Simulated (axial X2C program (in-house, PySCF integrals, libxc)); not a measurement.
ReN⁺: relativistic diatomic calculation

System: ReN⁺, single determinant with M_S = 3/2 and |Λ| = 0.
Method: PBE, spin-free X2C-1e, Re dyall-cv3z, N dyall-av3z (cores contracted) (axial X2C program (in-house, PySCF integrals, libxc)).

## The input
```
{"zs": [75, 7], "q": 1, "bas": ["dyall-cv3z", "dyall-av3z"], "levels": ["PBE0", "HF", "PBE"], "cc": true, "r0": 1.79, "thr": -2.0, "nmax": 90, "npts": 10, "nst": 2, "ntry": 6}
```

The line is the task of a batch: nuclear charges, charge, bases, the levels to run, a first guess of the distance and further settings. This report covers PBE without spin-orbit coupling. The log is that of the reference distance 1.621 Å.

Hardware: 1 thread of Arm Neoverse V1, 24 GiB of memory available, shared host.

Launched within a batch (the task file carries these settings):
```bash
python <driver script> task.json out
```

## Log
```
spin-free X2C-1e  PBE
basis functions 242  fitting functions 1182  grid points 5072
iter        total energy     max residual
   1     -16748.267932069     3.63e-01
   2     -16748.273324902     1.43e-02
   3     -16748.274157756     3.04e-02
   4     -16748.274336781     3.20e-02
   5     -16748.274538966     5.20e-03
   6     -16748.274567397     1.45e-03
   7     -16748.274570174     1.02e-03
   8     -16748.274570486     2.55e-04
   9     -16748.274570517     1.08e-04
  10     -16748.274570522     2.50e-05
  11     -16748.274570523     1.66e-05
converged
one-electron -23289.92414548  Coulomb 6713.57296197  exact exchange 0.00000000  xc functional -343.31020732  nuclear repulsion 171.38682032
```

## The points of the curve

| R (Å) | E (hartree) | dipole (D; origin at the first atom, positive when the second is positive) | highest filled (eV) | lowest empty (eV) |
| --- | --- | --- | --- | --- |
| 1.524 | −16748.258489 | −1.64 | −13.24 | −11.47 |
| 1.572 | −16748.270291 | −1.72 | −13.32 | −11.45 |
| 1.621 | −16748.274571 | −1.76 | −13.39 | −11.42 |
| 1.678 | −16748.272371 | −1.78 | −13.46 | −11.38 |
| 1.734 | −16748.264521 | −1.77 | −13.51 | −11.33 |

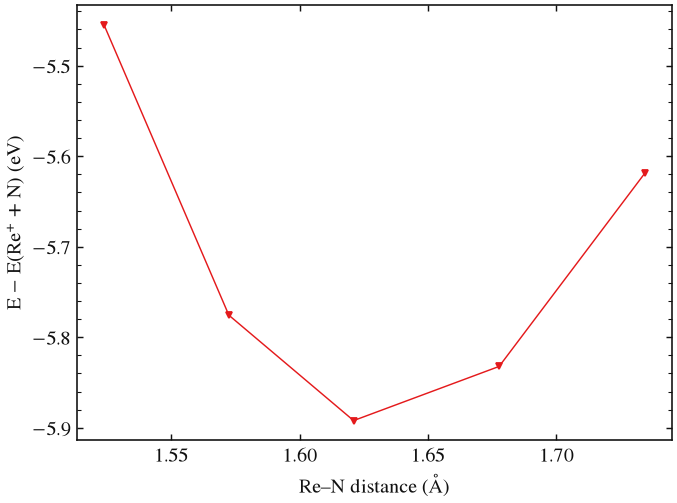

Figure 1. Energy at 5 bond lengths, for one set of occupations held fixed; the line joins the points. A polynomial of degree 3 through 5 points gives rₑ = 1.631 Å, ωₑ = 1140 cm⁻¹ and Bₑ = 0.4865 cm⁻¹. The minimum lies 5.89 eV below Re⁺ + N, each computed as one determinant at the same level.

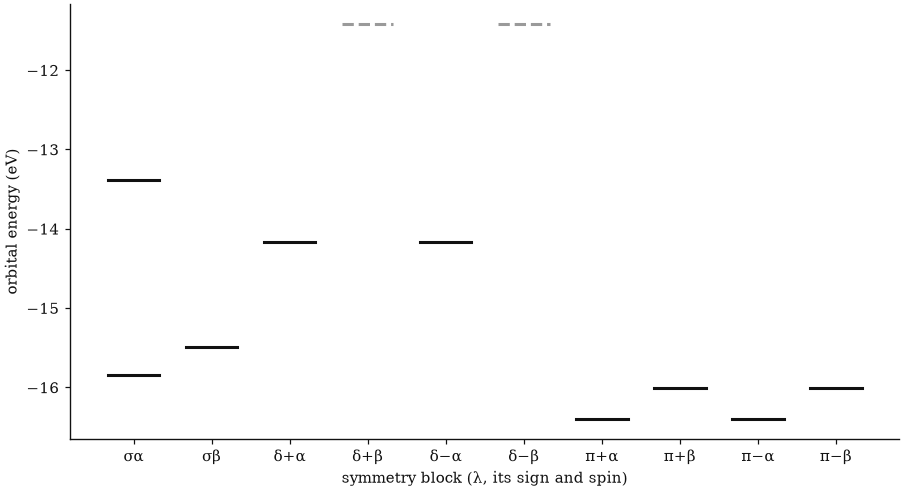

Figure 2. Orbital energies near the frontier at 1.62 Å, filled (solid) and empty (dashed); a label such as π−α means λ = −1 and α spin. The highest filled orbital (σα; 50 % Re s, 26 % N p) lies at −13.39 eV, the lowest empty one (δ−β; 96 % Re d, 2 % N d) at −11.42 eV.

## Summary

```tsv
quantity	value
outcome	converged
bond length rₑ	1.631 Å
ωₑ	1140 cm⁻¹
energy at the minimum	−16748.27467 hartree
depth below the fragments	5.89 eV
largest ⟨S²⟩ along the curve	3.86
wall time	8.6 s
peak memory	0.76 GiB
```

## Notes

To bear in mind: 5 of the 10 points asked for were kept.
